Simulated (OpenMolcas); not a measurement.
## Run report: GaHClO, single-point calculation (part 1 of 2)

- system: GaHClO, multiplicity 2
- method: HF/ANO-R1, UHF, sfX2C (OpenMolcas 26.06)

The geometry comes from this level: PBE0-D4/def2-TZVP.

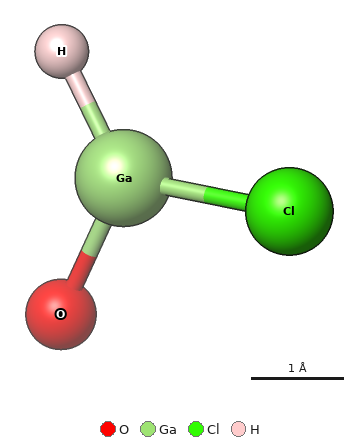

Fig. 1: The structure (ball-and-stick view, seen at a tilt). Sticks mark near contacts. Bond lengths as drawn: Cl–Ga 2.13 Å, Ga–H 1.54 Å and Ga–O 1.80 Å.

Key numbers

```json
{"quantity": "outcome", "value": "converged"}
{"quantity": "total energy", "value": "−2478.721813 hartree"}
{"quantity": "basis functions", "value": "76"}
{"quantity": "⟨S²⟩", "value": "0.759"}
{"quantity": "dipole moment", "value": "2.32 debye"}
{"quantity": "hardware", "value": "1 thread of Intel Xeon @ 2.50GHz (Skylake/Cascade Lake), 96 GiB of memory available, shared host"}
{"quantity": "wall time", "value": "18 s"}
{"quantity": "peak memory", "value": "0.16 GiB"}
```

Input file
```
>>> EXPORT MOLCAS_PRINT=2
&GATEWAY
Coord
4
angstrom
O       -1.739800      -0.117700      -0.212200
Ga       0.030900       0.144300      -0.061200
Cl       1.050700      -1.557300       0.708800
H        0.713700       1.470500      -0.455700
Basis
ANO-R1
Group
NoSym
RICD
&SEWARD
&SCF
UHF
Spin
2
Scramble
0.25
PrOrbitals
1 1
```

Launch command:
```bash
export MOLCAS_MEM=1860
pymolcas step1.inp > step1.log
```

The program's output
```
--- Start Module: gateway ---

                                              &GATEWAY

                       available to each process: 1.9 GB of memory, 1 thread

++    Symmetry information:
      ---------------------

                    Character Table for C1

                             E
                    a        1  x, y, xy, Rz, z, xz, Ry, yz, Rx, I
--

++    Basis set information:
      ----------------------

      Basis set label: O.ANO-R...3S2P1D.

      Electronic valence basis set:
      ------------------
      Associated Effective Charge   8.000000 au
      Associated Actual Charge      8.000000 au
      Nuclear Model: Finite nucleus - Gaussian distribution
        Gaussian exponent, Xi/bohr**(-2):  5.86314E+08

      Shell  nPrim  nBasis  Cartesian Spherical Contaminant
         s      13       3        X
         p       8       2        X
         d       4       1                 X

      Basis set label: GA.ANO-R...5S4P3D1F.

      Electronic valence basis set:
      ------------------
      Associated Effective Charge  31.000000 au
      Associated Actual Charge     31.000000 au
      Nuclear Model: Finite nucleus - Gaussian distribution
        Gaussian exponent, Xi/bohr**(-2):  2.62670E+08

      Shell  nPrim  nBasis  Cartesian Spherical Contaminant
         s      20       5        X
         p      15       4        X
         d       9       3                 X
         f       6       1                 X

      Basis set label: CL.ANO-R...4S3P1D.

      Electronic valence basis set:
      ------------------
      Associated Effective Charge  17.000000 au
      Associated Actual Charge     17.000000 au
      Nuclear Model: Finite nucleus - Gaussian distribution
        Gaussian exponent, Xi/bohr**(-2):  3.84638E+08

      Shell  nPrim  nBasis  Cartesian Spherical Contaminant
         s      17       4        X
         p      11       3        X
         d       7       1                 X

      Basis set label: H.ANO-R...2S1P.

      Electronic valence basis set:
      ------------------
      Associated Effective Charge   1.000000 au
      Associated Actual Charge      1.000000 au
      Nuclear Model: Finite nucleus - Gaussian distribution
        Gaussian exponent, Xi/bohr**(-2):  2.12482E+09

      Shell  nPrim  nBasis  Cartesian Spherical Contaminant
         s       7       2        X
         p       4       1        X
--

++    Molecular structure info:
      -------------------------

                    ************************************************
                    **** Cartesian Coordinates / bohr, angstrom ****
                    ************************************************

     Center  Label                x              y              z                     x              y              z
        1      O1              -3.287746      -0.222421      -0.401000             -1.739800      -0.117700      -0.212200
        2      GA2              0.058393       0.272687      -0.115651              0.030900       0.144300      -0.061200
        3      CL3              1.985535      -2.942870       1.339438              1.050700      -1.557300       0.708800
        4      H4               1.348698       2.778842      -0.861148              0.713700       1.470500      -0.455700

                    ***************************************
                    *    InterNuclear Distances / bohr    *
                    ***************************************

               1 O1            2 GA2           3 CL3           4 H4
    1 O1       0.000000
    2 GA2      3.394583        0.000000
    3 CL3      6.183645        4.021315        0.000000
    4 H4       5.542195        2.915727        6.163290        0.000000

                    *******************************************
                    *    InterNuclear Distances / angstrom    *
                    *******************************************

               1 O1            2 GA2           3 CL3           4 H4
    1 O1       0.000000
    2 GA2      1.796336        0.000000
    3 CL3      3.272244        2.127988        0.000000
    4 H4       2.932803        1.542936        3.261472        0.000000
--

            Nuclear Potential Energy            240.93645485 au

--- Stop Module: gateway /rc=_RC_ALL_IS_WELL_ ---
--- Module gateway spent 7 seconds ---

--- Start Module: seward ---

                                              &SEWARD

                       available to each process: 1.9 GB of memory, 1 thread

               SEWARD will generate:
                  Multipole Moment integrals up to order  2
                  Kinetic Energy integrals
                  Nuclear Attraction integrals (finite nuclei - Gaussian type)
                  One-Electron Hamiltonian integrals
                  Velocity integrals
                  Relativistic X2C integrals
                  Orbital angular momentum around (  0.1839  -0.7020   0.2613 )
                  Velocity quadrupole around (  0.1839  -0.7020   0.2613 )
                  Atomic mean-field integrals
                  RI decomposed two-electron repulsion integrals stored Cholesky style
                   - acCD auxiliary basis
                   - CD Threshold:   1.00E-04

                   Integrals are discarded if absolute value <: 1.00E-14
                   Integral cutoff threshold is set to       <: 1.00E-16

            Nuclear Potential Energy            240.93645485 au

      Basis set specifications :
      Symmetry species         a
      Basis functions           76

--- Stop Module: seward /rc=_RC_ALL_IS_WELL_ ---
--- Module seward spent 4 seconds ---

--- Start Module: scf ---

                                                &SCF

                       available to each process: 1.9 GB of memory, 1 thread

++    Input section:
      --------------

      Header of the integral files:

      Cartesian coordinates in angstrom:
      -----------------------------------------------------
      No.  Label        X            Y            Z
      -----------------------------------------------------
       1   O1        -1.73980000  -0.11770000  -0.21220000
       2   GA2        0.03090000   0.14430000  -0.06120000
       3   CL3        1.05070000  -1.55730000   0.70880000
       4   H4         0.71370000   1.47050000  -0.45570000
      -----------------------------------------------------
      Nuclear repulsion energy =  240.93645485
--

++    Orbital specifications:
      -----------------------

      Symmetry species               1
                                     a
      Frozen orbitals                0
      Occupied orbitals alpha       29
      Occupied orbitals beta        28
      Secondary orbitals alpha      47
      Secondary orbitals beta       48
      Deleted orbitals               0
      Total number of orbitals      76
      Number of basis functions     76
--

      Molecular charge                           0.000

++    Optimization specifications:
      ----------------------------

      SCF Algorithm: LK-RI/DF USCF
      LK screening threshold:                     4.50E-02
      Local-Exchange (LK) algorithm.
       - the density matrix is decomposed
      The actual AO density is used
      Number of density matrices in core                 5
      Maximum number of NDDO SCF iterations            400
      Maximum number of HF SCF iterations              400
      Threshold for SCF energy change             1.00E-09
      Threshold for density matrix                1.00E-04
      Threshold for Fock matrix                   1.50E-04
      Threshold for linear dependence             1.00E-09
      Threshold at which DIIS is turned on        1.50E-01
      Maximum depth in the DIIS procedure                5
      Maximum depth in the BFGS Hessian update          30
      Threshold at which QNR/C2DIIS is turned on  7.50E-02
      Threshold for Norm(delta) (QNR/C2DIIS)      1.00E-03
      All orbitals punched on: UHFORB
--

      Input vectors read from INPORB
      Orbital file label: *Guess orbitals
      Start orbitals are scrambled in order to introduce symmetry breaking

++ Convergence information
                               UHF SCF        iterations: Energy and convergence statistics

Iter     Tot. SCF        One-elec.       Two-elec.     Energy      Max Dij or  Max Fij      DNorm      TNorm      AccCon     Time
         Energy          Energy          Energy        Change      Delta Norm                                                in Sec.

 The total and one-electron energies are shifted by a value of      2000. a.u.

   1  -477.955516353 -1923.946935222  1205.054964016   0.00E+00    4.97E-01*   3.85E-01*    1.06E+01   3.19E+02   None         0.
   2  -463.550498153 -1870.472340100  1165.985387094   1.44E+01*   9.36E-01*   5.54E-01*    2.72E+01   3.13E+02   EDIIS        0.
   3  -476.120445834 -1933.162647893  1216.105747206  -1.26E+01*   3.35E-01*   1.38E-01*    1.12E+01   3.20E+02   EDIIS        0.
   4  -478.510422331 -1931.987286966  1212.540409782  -2.39E+00*   4.15E-01*   1.21E-01*    1.07E+01   3.20E+02   EDIIS        0.
   5  -478.634716332 -1929.454811192  1209.883640006  -1.24E-01*   2.22E-01*   9.72E-02*    1.06E+01   3.19E+02   EDIIS        0.
   6  -478.696628831 -1931.530760180  1211.897676496  -6.19E-02*   1.21E-01*   4.69E-02*    1.06E+01   3.20E+02   EDIIS        0.
   7  -478.711354340 -1929.889317043  1210.241507850  -1.47E-02*   6.14E-02*   2.06E-02*    1.06E+01   3.19E+02   c2DIIS       0.
   8  -478.717928409 -1930.894984446  1211.240601184  -6.57E-03*   5.50E-02*   9.02E-03*    1.06E+01   3.20E+02   QNRc2DIIS    0.
   9  -478.718813880 -1930.610075623  1210.954806890  -8.85E-04*   2.00E-01*   7.92E-03*    1.06E+01   3.20E+02   QNRc2DIIS    0.
  10  -478.720483697 -1930.752233962  1211.095295412  -1.67E-03*   8.40E-02*   5.81E-03*    1.06E+01   3.20E+02   QNRc2DIIS    0.
  11  -478.721051744 -1930.639051410  1210.981544814  -5.68E-04*   1.48E-01*   4.55E-03*    1.06E+01   3.20E+02   QNRc2DIIS    0.
  12  -478.721686832 -1930.818303571  1211.160161885  -6.35E-04*   2.25E-02*   2.14E-03*    1.06E+01   3.20E+02   QNRc2DIIS    0.
  13  -478.721772740 -1930.735162350  1211.076934758  -8.59E-05*   1.96E-02*   1.52E-03*    1.06E+01   3.20E+02   QNRc2DIIS    0.
  14  -478.721806378 -1930.733842209  1211.075580978  -3.36E-05*   4.59E-03*   3.66E-04*    1.06E+01   3.20E+02   QNRc2DIIS    0.
  15  -478.721809652 -1930.746682233  1211.088417728  -3.27E-06*   4.09E-03*   2.25E-04*    1.06E+01   3.20E+02   QNRc2DIIS    0.
  16  -478.721811087 -1930.744308784  1211.086042844  -1.43E-06*   1.45E-03*   7.60E-05     1.06E+01   3.20E+02   QNRc2DIIS    0.
  17  -478.721811311 -1930.746017924  1211.087751760  -2.24E-07*   1.04E-03*   8.13E-05     1.06E+01   3.20E+02   QNRc2DIIS    0.
  18  -478.721811423 -1930.744720291  1211.086454015  -1.12E-07*   2.40E-03*   8.48E-05     1.06E+01   3.20E+02   QNRc2DIIS    0.
  19  -478.721811635 -1930.744002605  1211.085736117  -2.12E-07*   4.16E-03*   7.96E-05     1.06E+01   3.20E+02   QNRc2DIIS    0.
  20  -478.721811900 -1930.743637887  1211.085371133  -2.65E-07*   4.87E-03*   6.47E-05     1.06E+01   3.20E+02   QNRc2DIIS    0.
  21  -478.721812141 -1930.743596195  1211.085329202  -2.40E-07*   1.08E-02*   7.61E-05     1.06E+01   3.20E+02   QNRc2DIIS    0.
  22  -478.721812773 -1930.745105972  1211.086838346  -6.32E-07*   3.46E-04    2.81E-05     1.06E+01   3.20E+02   QNRc2DIIS    0.
  23  -478.721812779 -1930.744725179  1211.086457547  -6.70E-09*   7.32E-05    9.54E-06     1.06E+01   3.20E+02   QNRc2DIIS    0.
  24  -478.721812781 -1930.744773555  1211.086505921  -1.68E-09*   1.24E-04    3.62E-06     1.06E+01   3.20E+02   QNRc2DIIS    0.
  25  -478.721812782 -1930.744807005  1211.086539370  -8.74E-10    2.22E-05    2.43E-06     1.06E+01   3.20E+02   QNRc2DIIS    0.

       Convergence after  25 Iterations
--

 *****************************************************************************************************************************
 *                                             SCF/KS-DFT Program, Final results                                             *
 *                                                       Final Results                                                       *
 *****************************************************************************************************************************

::    Total SCF energy                              -2478.7218127819
      One-electron energy                           -3930.7448070049
      Two-electron energy                            1211.0865393700
      Nuclear repulsion energy                        240.9364548530
      Kinetic energy (interpolated)                  2595.3727611927
      Virial theorem                                    0.9550542604
      Total spin, S(S+1)                                0.7586358552
      Total spin, S                                     0.5043086454
      Max non-diagonal density matrix element           0.0000063238
      Max non-diagonal Fock matrix element              0.0000011087

      All orbitals with orbital energies smaller than  E(LUMO)+0.5 are printed

++    Molecular orbitals:
      -------------------

      Title: UHF orbitals (alpha)

      Molecular orbitals for symmetry species 1: a

          Orbital            1         2         3         4         5         6         7         8         9        10
          Energy         -383.7660 -105.2011  -49.3401  -42.7995  -42.7968  -42.7959  -20.6190  -10.6160   -8.0176   -8.0147
          Occ. No.          1.0000    1.0000    1.0000    1.0000    1.0000    1.0000    1.0000    1.0000    1.0000    1.0000
```
